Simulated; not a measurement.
**AlTl3: a trial structure relaxed**

Where does AlTl3 go from the start given, Ni3Sn (D0_19) type (P6_3/mmc, No. 194)?

Method: DFT PBE, scalar-relativistic, plane waves, PAW.

**1. Starting point**

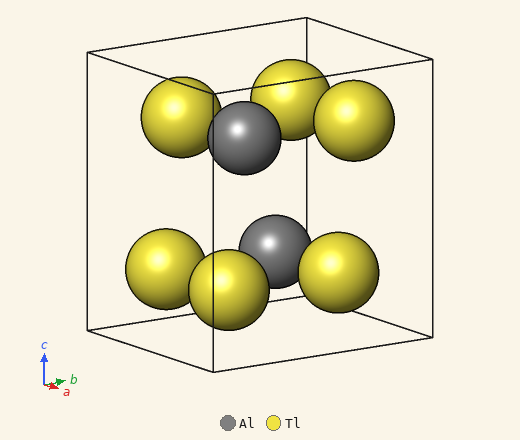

The starting structure, seen slightly off an axis (aluminium grey, thallium yellow).

As a file:

```
Al Tl
1.0
     6.68367    0.00000    0.00000
    -3.34183    5.78823    0.00000
     0.00000    0.00000    5.36468
Al Tl
2 6
Direct
  0.33333 0.66667 0.25000
  0.66667 0.33333 0.75000
  0.83300 0.66600 0.25000
  0.16700 0.83300 0.75000
  0.33400 0.16700 0.25000
  0.16700 0.33400 0.75000
  0.83300 0.16700 0.25000
  0.66600 0.83300 0.75000
```

**2. Probe: one point at the start**

The input, input.yaml:

```yaml
crystal:
  lattice:
    - [6.6836683943, 0.0, 0.0]
    - [-3.3418341971, 5.7882266199, 0.0]
    - [0.0, 0.0, 5.3646751251]
  atoms:
    - { symbol: Al, position: [0.3333333333, 0.6666666667, 0.25] }
    - { symbol: Al, position: [0.6666666667, 0.3333333333, 0.75] }
    - { symbol: Tl, position: [0.833, 0.666, 0.25] }
    - { symbol: Tl, position: [0.167, 0.833, 0.75] }
    - { symbol: Tl, position: [0.334, 0.167, 0.25] }
    - { symbol: Tl, position: [0.167, 0.334, 0.75] }
    - { symbol: Tl, position: [0.833, 0.167, 0.25] }
    - { symbol: Tl, position: [0.666, 0.833, 0.75] }
basis:
  ecutwfc: 420
kpoints:
  mp_grid: { grid: [3, 3, 4] }
hamiltonian:
  xc: pbe
scf:
  occupations: { method: gaussian, width: 0.1 }
  lower_state_search: "off"
output:
  forces: true
  stress: true
  eigenvalues: true
```

Command:

```console
$ dft run input.yaml --threads 1 --pin off --max-ram 2560MiB --backend cpu --events-out ev --progress --plain --runs-dir out
```

What it wrote, shortened:

```text
Warning: RAYON_NUM_THREADS=1 ignored (pool sized by the plan → 1); use --threads N
[...]
Pseudopotentials: kind: paw
Pseudopotential: Al, paw, valence charge 3, recommended cutoff 420 eV (normal), Al.paw
Pseudopotential: Tl, paw, valence charge 13, recommended cutoff 420 eV (normal), Tl.paw
Functional definition: PBE
[...]
Crystal: 8 atoms, lattice volume = 207.541 Å³
Basis set: ecut = 420 eV, 4037 PW (Γ), exchange–correlation on 90×90×72 points (8 copies of the dense FFT grid, shifted against one another)
Bands: 51, of which v1, the nominal top of the filled ones, is band 42 counted from 1 (41 counted from 0)
Symmetry: 24 space group operations
Space group: P63/mmc (ITA 194), of the structure as read, at distance tolerance 5.9e-5 Å
[...]
Entropy (-TS):   -0.032634 eV (-4.079 meV/atom)
Fermi energy:    9.889022 eV
[...]
--- Forces (eV/Å), atoms counted from 1 ---
  atom   1  Al    -0.00000000    -0.00000000     0.00000000
  atom   2  Al    -0.00000000     0.00000000    -0.00000000
  atom   3  Tl    -0.00000000    -0.27373261    -0.00000000
  atom   4  Tl     0.23705940    -0.13686631     0.00000000
  atom   5  Tl     0.23705940     0.13686631    -0.00000000
  atom   6  Tl     0.00000000     0.27373261     0.00000000
  atom   7  Tl    -0.23705940     0.13686631    -0.00000000
  atom   8  Tl    -0.23705940    -0.13686631     0.00000000
[...]
--- Stress (GPa, compression-positive) ---
        2.873791       0.000000       0.000000
        0.000000       2.873791      -0.000000
        0.000000      -0.000000       3.394808
  P = ⅓ Tr σ = 3.0475 GPa (30.475 kbar)
--- Band table (eV; the first three rows and the last of 9) ---
[...]
```

It took 5.5 s on 1 thread of Arm Neoverse V1, shared host; peak memory 0.42 GiB.

Read-out: pressure 3.0 GPa, largest force 0.27 eV/Å, gap on this mesh none (metal). By this gap the next run takes a mesh of 6×6×8.

(Part 1 of 3 ends here.)
